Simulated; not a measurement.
# B on Fe(100): change of the work function, part 4 of 7

Aim: the work function of Fe(100) at several coverages of B (hollow site), and the dipole that each adsorbate carries.

Plane-wave DFT, PBEsol, built-in PAW (the session's first sound run).

So far, work function, upper face (eV): step 2 (the clean slab) 3.99; step 3 (21 atoms, coverage 0.25 ML, cell 2x2) 4.64.

## Step 4: The covered slab, k-mesh 5×5×1, coverage 0.5 ML (continued)

Step by step:

```csv
step,energy less that of the first step (eV),largest force component (eV/Å)
1,0.0000,1.4019
2,-0.3559,0.8071
3,-0.5487,0.0573
4,-0.5496,0.0221
5,-0.5498,0.0012
```

The run keeps the 16 symmetry operations that it works with, so distortions that break them were not tested.

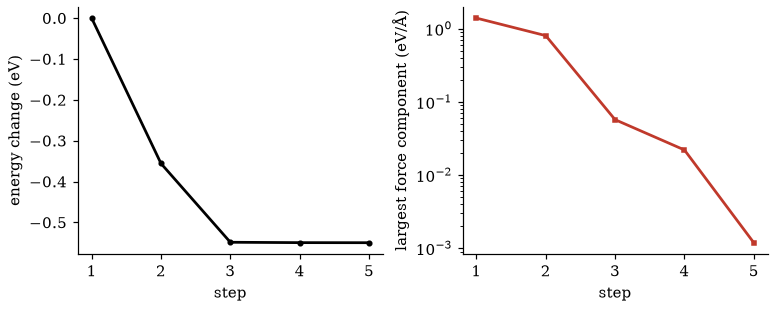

Energy and largest force along the relaxation.

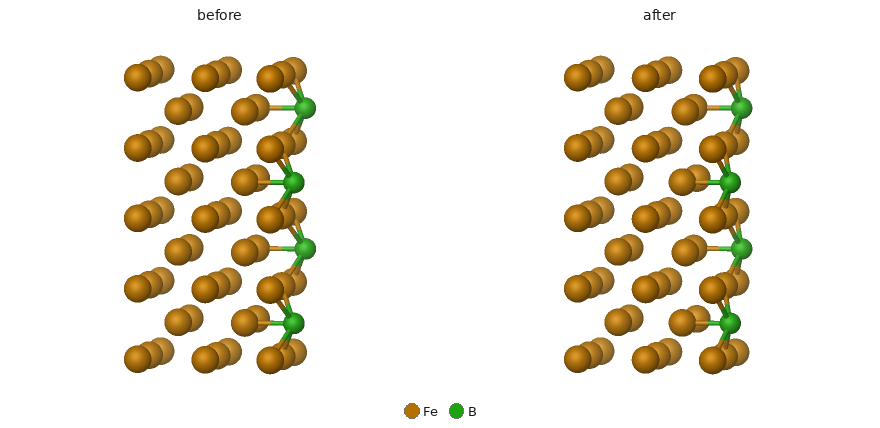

The structure before and after the relaxation, drawn at the same scale. Bonds to atoms that aren't drawn are left out.

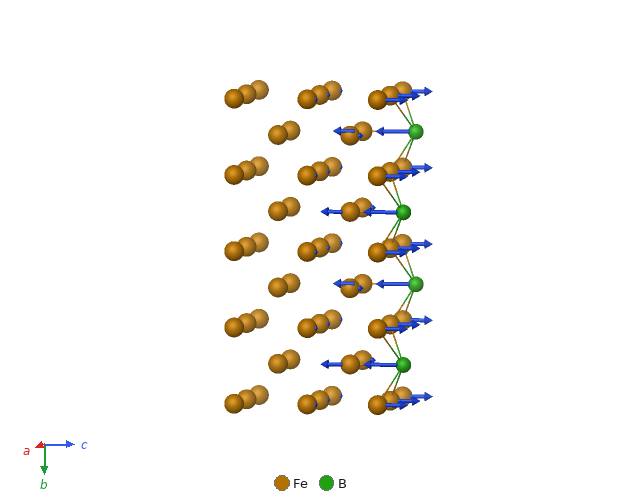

Displacements in the relaxation, exaggerated; the longest in the cell stands for 0.15 Å. Bonds to atoms that aren't drawn are left out. 1×2×1 cells are drawn. Some periodic images of atoms are drawn too.

The atoms that moved most (Å):

```csv
atom,dx,dy,dz,length
B21,0.000,0.000,-0.153,0.153
B22,0.000,0.000,-0.153,0.153
Fe5,0.000,0.000,0.100,0.100
Fe10,0.000,0.000,0.100,0.100
Fe15,0.000,0.000,0.100,0.100
Fe20,0.000,0.000,0.100,0.100
Fe19,0.000,0.000,-0.098,0.098
Fe4,0.000,0.000,-0.098,0.098
```

The relaxed structure:

```xyz
22
Lattice="5.7400 0.0000 0.0000 0.0000 5.7400 0.0000 0.0000 0.0000 24.2069" Properties=species:S:1:pos:R:3
Fe    0.0000    0.0000    9.0000
Fe    1.4350    1.4350   10.4350
Fe    0.0000    0.0000   11.7984
Fe    1.4350    1.4350   13.0822
Fe    0.0000    0.0000   14.5671
Fe    0.0000    2.8700    9.0000
Fe    1.4350    4.3050   10.4350
Fe    0.0000    2.8700   11.7984
Fe    1.4350    4.3050   13.2049
Fe    0.0000    2.8700   14.5671
Fe    2.8700    0.0000    9.0000
Fe    4.3050    1.4350   10.4350
Fe    2.8700    0.0000   11.7984
Fe    4.3050    1.4350   13.2049
Fe    2.8700    0.0000   14.5671
Fe    2.8700    2.8700    9.0000
Fe    4.3050    4.3050   10.4350
Fe    2.8700    2.8700   11.7984
Fe    4.3050    4.3050   13.0822
Fe    2.8700    2.8700   14.5671
B     1.4350    1.4350   15.0542
B     4.3050    4.3050   15.0542
```

Numbers from this step:

```yaml
energy_at_zero_smearing: -89270.9217 eV
total_moment: 47.29 μB
work_function_upper_face: 5.349 eV
work_function_lower_face: 3.962 eV
dipole_along_the_normal: -0.2526 e·Å
step_between_the_vacuum_levels: 1.387 eV
```

The density of states has structure finer than the step of the table below, so its rows give means over 0.5 eV, whole bins alone (the curve runs from -8 to 1.98 eV). Peaks (eV: height): total -1.68: 69.8, -1.47: 64.6, -1.23: 77.9, -1.05: 84.5, -0.99: 79.3, 1.11: 62.1, 1.71: 63.4; up -3.40: 54.3, -2.29: 45.9, -1.68: 46.8, -1.47: 49.9, -1.20: 52.1, -1.05: 62.3, -0.99: 57.7; down -1.53: 42.9, 0.81: 55.1, 0.99: 49.6, 1.23: 44.0, 1.32: 49.8, 1.53: 48.8, 1.71: 60.9.

The density of states by energy, zero at the Fermi level; means over each step; values in states/eV a cell:

```csv
energy (eV),total,up,down
-7.5,3.68,1.98,1.70
-7.0,2.52,1.39,1.14
-6.5,1.91,0.768,1.14
-6.0,2.08,1.60,0.477
-5.5,3.81,2.71,1.10
-5.0,8.36,5.71,2.66
-4.5,15.8,13.0,2.72
-4.0,21.1,16.6,4.59
-3.5,28.1,21.8,6.25
-3.0,34.4,26.2,8.25
-2.5,37.5,26.3,11.2
-2.0,27.7,18.2,9.57
-1.5,47.3,24.4,22.9
-1.0,55.0,34.5,20.5
-0.5,28.8,14.5,14.2
0.0,24.5,9.64,14.8
0.5,17.9,4.68,13.2
1.0,28.3,4.69,23.7
1.5,37.0,4.13,32.8
```

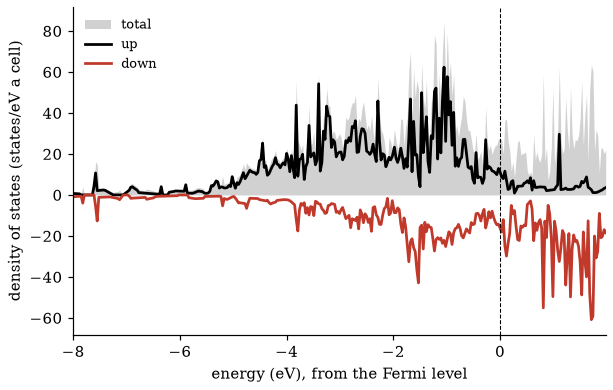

Density of states against energy. Down spins are drawn negative.

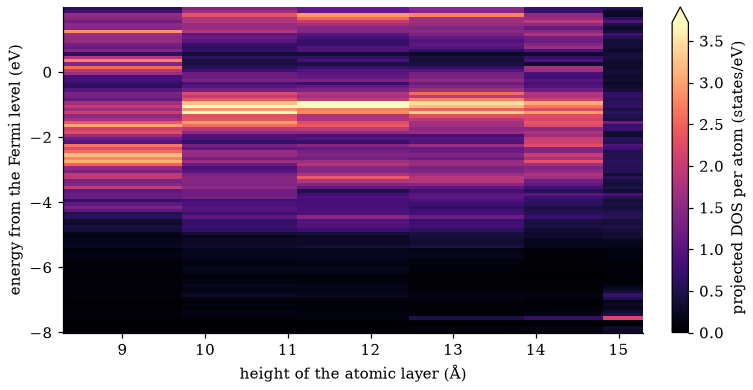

Projected DOS per atom over height of the atomic layer and energy from the Fermi level. Layers: Fe4 Fe4 Fe4 Fe4 Fe4 B2 from below.

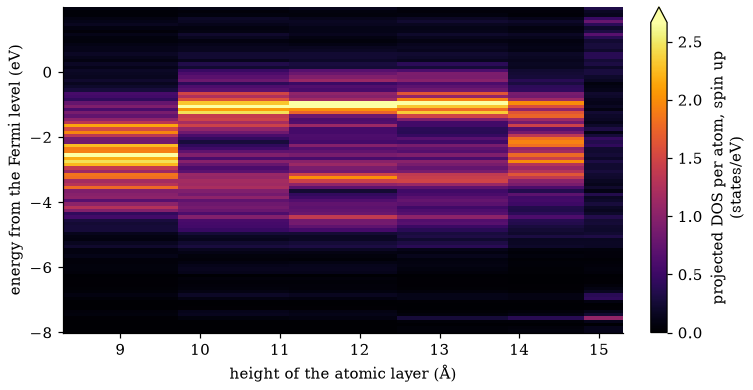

Projected DOS per atom, spin up over height of the atomic layer and energy from the Fermi level. Layers: Fe4 Fe4 Fe4 Fe4 Fe4 B2 from below.

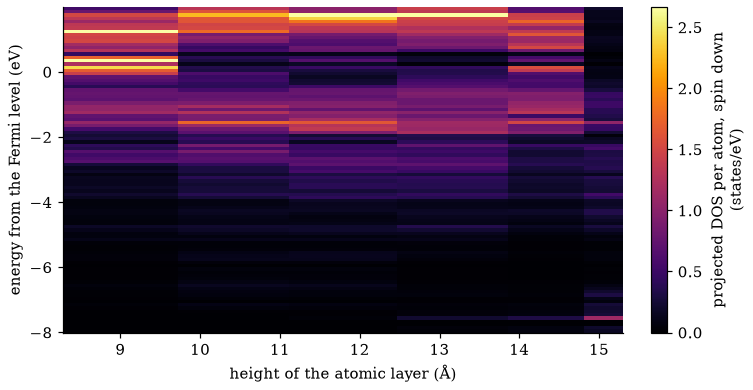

Projected DOS per atom, spin down over height of the atomic layer and energy from the Fermi level. Layers: Fe4 Fe4 Fe4 Fe4 Fe4 B2 from below.

Site moment by atom:

```csv
atom,site moment (μB)
Fe1,2.95
Fe2,2.31
Fe3,2.23
Fe4,1.74
Fe5,2.26
Fe6,2.95
Fe7,2.30
Fe8,2.23
Fe9,2.30
Fe10,2.26
Fe11,2.95
Fe12,2.30
Fe13,2.23
Fe14,2.30
Fe15,2.26
Fe16,2.95
Fe17,2.31
Fe18,2.23
Fe19,1.74
Fe20,2.26
B21,-0.21
B22,-0.21
```

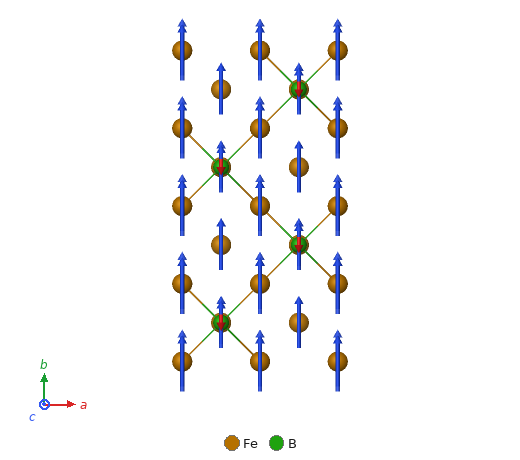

Site moment as arrows, the longest 2.95 μB. Up and down stand for the sign. Arrows give size and sign along the axis of quantisation, drawn up and down the page. Each arrow also spans its atom, so small moments look longer than they are. The two directions have two colours. Bonds to atoms that aren't drawn are left out. 1×2×1 cells are drawn. Some periodic images of atoms are drawn too.

The relaxation took 5 steps and lowered the energy by 0.55 eV; the largest force on the free atoms ends at 0.0012 eV/Å.

The covered face has 5.35 eV, +1.36 eV against the clean one; the bare back face has moved by +0.04 eV, a measure of how thin the slab is.

## Step 5: Adsorbate added, k-mesh 10×10×1, coverage 1 ML

System of this step: Fe5B (B/Fe(100)). The cell holds 6 atoms: 5 Fe and 1 B. Its edges and angles: a = 2.870 Å, b = 2.870 Å, c = 24.207 Å, α = 90.0°, β = 90.0°, γ = 90.0°. Vacuum lies along c.

Another coverage, to see how the dipoles act on each other as their distance changes.

input.yaml reads:

```yaml
crystal:
  lattice:
    - [2.87, 0.0, 0.0]
    - [0.0, 2.87, 0.0]
    - [0.0, 0.0, 24.2068879758]
  atoms:
    - { symbol: Fe, position: [0.0, 0.0, 0.3717950035], spin: 2.97 }
    - { symbol: Fe, position: [0.5, 0.5, 0.4310756513], spin: 2.3 }
    - { symbol: Fe, position: [0.0, 0.0, 0.4869003495], spin: 2.38 }
    - { symbol: Fe, position: [0.5, 0.5, 0.5444765354], spin: 2.18 }
    - { symbol: Fe, position: [0.0, 0.0, 0.5976477483], spin: 2.86 }
    - { symbol: B, position: [0.5, 0.5, 0.6282049965] }
magnetization:
  spin_polarized: true
kpoints:
  mp_grid: { grid: [10, 10, 1] }
hamiltonian:
  xc: pbesol
scf:
  occupations: { method: fermi_dirac, width: 0.1 }
  convergence: { dr2_threshold: 1.0e-08 }
efield:
  axis: 3
  dipole_correction: true
  ramp_position: 0.97
  ramp_width: 0.06
relax:
  f_tol: 0.02
  max_steps: 60
  constraints: [{ sites: [0, 1] }]
output:
  bader: true
  write_potential: true
  write_density: true
  volumetric_format: npy
```

Started as:

```console
> dft run input.yaml --threads 4 --pin off --max-ram 12288MiB --backend cpu --events-out ev --progress --plain --runs-dir out
```

Numbers of over 12 decimals in the logs are rounded to 6 here.

What it wrote:

```text
[...]
Crystal: 6 atoms, lattice volume = 199.390 Å³
Basis set: ecut = 420 eV, 3877 PW (Γ), exchange–correlation on 40×40×324 points (8 copies of the dense FFT grid, shifted against one another)
Bands: 58, of which v1, the nominal top of the filled ones, is band 42 counted from 1 (41 counted from 0)
[...]
--- Bader charges: 6 sites ---
  site symbol  charge [e]  shift [e]    m [muB]
     0     Fe      0.0570     0.0001     3.1330
     1     Fe     -0.0514     0.0001     2.3693
     2     Fe     -0.0054     0.0000     2.3040
     3     Fe      0.0808     0.0024     2.1686
     4     Fe      0.3216     0.0072     1.9420
     5      B     -0.4026     0.0096    -0.1644
  estimated error of the sums over rays = 6.3e-4 e
[key lines of the parts left out:]
SCF converged after 11 iterations
Magnetization: 11.7524 μB (47.3762 up, 35.6238 down)
Free energy (F): -22394.489717 eV
Fermi energy:    2.606037 eV
Dipole field:    D = -0.047738 V/Å  (p = -0.052602 e·Å, saw-weighted, corrected)
Work function:   Φ+ = 5.1684 eV   Φ− = 4.0128 eV
```

The job ended after 80 s (4 threads of Arm Neoverse V2, shared host; peak memory 0.78 GiB).

Relaxation path:

```csv
step,energy less that of the first step (eV),largest force component (eV/Å)
1,0.0000,2.7972
2,-0.2548,1.5958
3,-0.4077,0.2256
4,-0.4113,0.0152
```

Forces are held to the 8 operations that the run works with; a distortion that breaks them can't arise in this run.

The atoms that moved most (Å):

```csv
atom,dx,dy,dz,length
Fe5,0.000,0.000,0.262,0.262
B6,0.000,0.000,-0.072,0.072
Fe4,0.000,0.000,-0.051,0.051
Fe3,0.000,0.000,0.028,0.028
```

The relaxed structure:

```xyz
6
Lattice="2.8700 0.0000 0.0000 0.0000 2.8700 0.0000 0.0000 0.0000 24.2069" Properties=species:S:1:pos:R:3
Fe    0.0000    0.0000    9.0000
Fe    1.4350    1.4350   10.4350
Fe    0.0000    0.0000   11.8148
Fe    1.4350    1.4350   13.1291
Fe    0.0000    0.0000   14.7294
B     1.4350    1.4350   15.1348
```

Running mean over 1.435 Å of the planar mean; the ramp of the sawtooth is left out. Electron's electrostatic potential energy less the Fermi level against z:

```csv
z (Å),electron's electrostatic potential energy less the Fermi level (eV)
3,4.01
4,4.01
5,4.01
6,3.97
7,3.59
8,-0.747
9,-8.95
10,-9.57
11,-10.0
12,-10.4
13,-10.0
14,-8.96
15,-13.4
16,-0.333
17,4.83
18,5.15
19,5.17
20,5.17
21,5.17
```

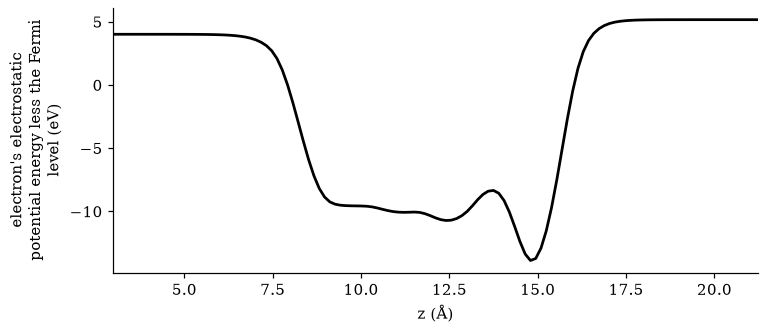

Electron's electrostatic potential energy less the Fermi level, plotted against z.

The relaxation took 4 steps and lowered the energy by 0.41 eV; the largest force on the free atoms ends at 0.015 eV/Å.

The covered face has 5.17 eV, +1.18 eV against the clean one; the bare back face has moved by +0.09 eV, a measure of how thin the slab is.

## Step 6: Work function against coverage

This step: plane-wave DFT, PBEsol, built-in PAW; work function against coverage.

The runs are now put side by side.

Numbers from this step:

```
work function of the clean face     : 3.988 eV
largest change of the work function : 1.361 eV
```

The work function of the covered face by coverage:

```csv
coverage (adsorbates/nm²),work function of the covered face (eV)
0.00,3.99
3.04,4.64
6.07,5.35
12.14,5.17
```

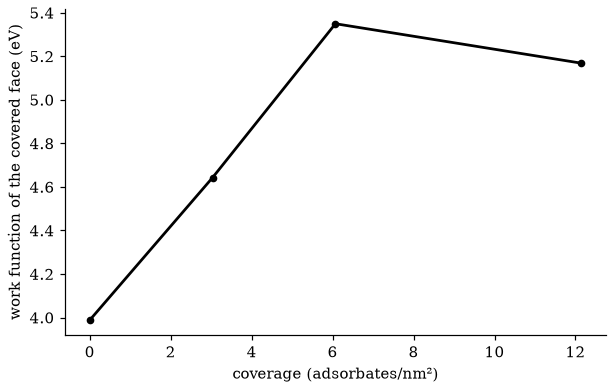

Work function of the covered face against coverage.

The dipole per adsorbate comes from the change of the cell's dipole. Coverage, by row:

```csv
coverage (1/nm²),coverage (ML),work function (eV),change (eV),"dipole per adsorbate, positive end outwards (debye)",mean height of the added atoms over the highest substrate atom (Å)
3.035,0.25,4.643,0.6547,-0.569,0.5424
6.07,0.5,5.349,1.361,-0.576,0.4872
12.14,1,5.168,1.18,-0.238,0.4054
```

(Continued in part 5 of 7.)

[Logs are printed without paths, hosts, clocks, repeated set-up lines and the standing remarks that a program may print on its own settings, such as how far it seeks lower states.]

[Hosts, paths, dates, database ids (printed as entryN), source tags and the programs' standing remarks are cut or masked in the printed files.]

[Maps of the electrostatic potential energy from the program leave out the sawtooth potential of an applied field or a dipole correction, so their vacuum need not be flat; planar profiles and work functions include it.]
